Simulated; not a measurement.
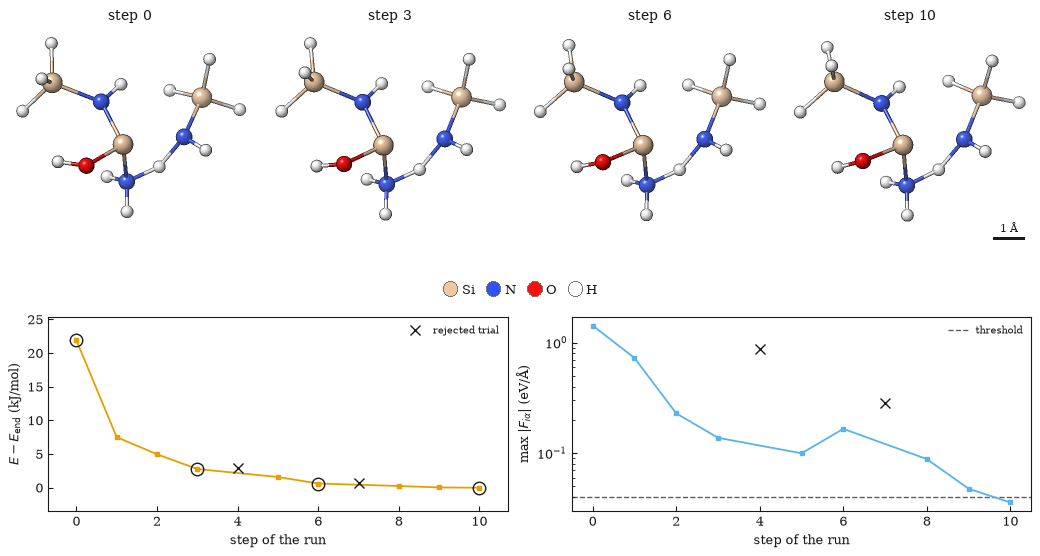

Frames of a constrained relaxation of Si$_{3}$N$_{3}$H$_{12}$O (multiplicity 2), marked on the history of the run. The picture is a ball-and-stick view, seen at a tilt.

The reaction that was planned forms Si1–N8, N2–H7 and breaks Si1–N2, H7–N8 (atoms numbered from 1 in input order).

All numbers below come from an electronic-structure code, UKS PBE0-D4/def2-SVP.

Input
```yaml
crystal:
  periodic: [false, false, false]
  atoms:
    - {symbol: Si, position_ang: [0.848400, -0.053600, 0.904600]}
    - {symbol: N, position_ang: [1.419000, -0.469000, -1.262000]}
    - {symbol: Si, position_ang: [0.741700, 0.131100, -2.715900]}
    - {symbol: N, position_ang: [-0.599200, 0.809100, 0.489200]}
    - {symbol: Si, position_ang: [-1.763200, 1.521200, 1.545500]}
    - {symbol: O, position_ang: [0.845300, -0.160200, 2.541800]}
    - {symbol: H, position_ang: [0.836900, -1.553900, -0.625300]}
    - {symbol: N, position_ang: [0.397600, -1.837400, 0.436500]}
    - {symbol: H, position_ang: [2.421300, -0.590700, -1.290400]}
    - {symbol: H, position_ang: [0.960700, 1.566900, -2.948000]}
    - {symbol: H, position_ang: [1.265800, -0.613100, -3.870900]}
    - {symbol: H, position_ang: [-0.704400, -0.123300, -2.606900]}
    - {symbol: H, position_ang: [-0.691300, 1.017600, -0.489300]}
    - {symbol: H, position_ang: [-1.114700, 2.358600, 2.560600]}
    - {symbol: H, position_ang: [-2.674200, 2.288700, 0.699500]}
    - {symbol: H, position_ang: [-2.509000, 0.456300, 2.250200]}
    - {symbol: H, position_ang: [0.025200, -0.121200, 3.043500]}
    - {symbol: H, position_ang: [-0.594000, -2.050700, 0.413600]}
    - {symbol: H, position_ang: [0.888200, -2.576400, 0.923900]}
basis:
  gaussian: {orbitals: def2-SVP}
magnetization: {spin_polarized: true, initial_magnetization: 1}
hamiltonian: {xc: pbe0, dispersion: d4}
relax: {f_tol: 0.04, max_steps: 150, escape_saddle: false, constraints: [{distance: [0, 7]}, {distance: [1, 6]}, {distance: [0, 1]}, {distance: [6, 7]}]}
```

Run as
```bash
dft run in.yaml --threads 4 --pin off --events-out ev --progress --plain --max-ram 66560MiB --backend cuda --devices 0, --max-vram 37GiB
```

> Describe the path.

Over 8 accepted moves (10 points after the start) the energy falls by 21.9 kJ/mol. The largest force component left free by the constraints goes from 1.4 to 0.036 eV/Å. The line search rejected the trial steps at points 4, 7 of the run, counted from 0. The largest move after the best rigid fit is that of H14, 0.54 Å. Largest moves by element: H 0.54 Å, O 0.19 Å, N 0.18 Å, Si 0.11 Å. Some distances before and after: Si1–O6 1.641 → 1.698 Å, Si5–H15 1.461 → 1.496 Å, Si3–H10 1.471 → 1.502 Å, Si5–H14 1.467 → 1.494 Å. Among the angles between lasting bonds that change: Si1–N4–H13 114.4° → 119.0°, Si1–N4–Si5 128.4° → 123.9°, N4–Si1–O6 105.6° → 101.4°. Among other motions, groups turn about Si1–O6 by about 30°. The run took about 40 s of wall time on a shared GPU. From step 0 to 3: H14 moves most (0.23 Å), energy −19.1 kJ/mol. From step 3 to 6: H16 moves most (0.19 Å), energy −2.15 kJ/mol. From step 6 to 10: H atoms move most (0.15 Å), energy −0.63 kJ/mol.

Hardware used: one NVIDIA H100 GPU, with 4 threads of AMD EPYC 7R13. The host and GPU were shared with other jobs. The program was a development build.
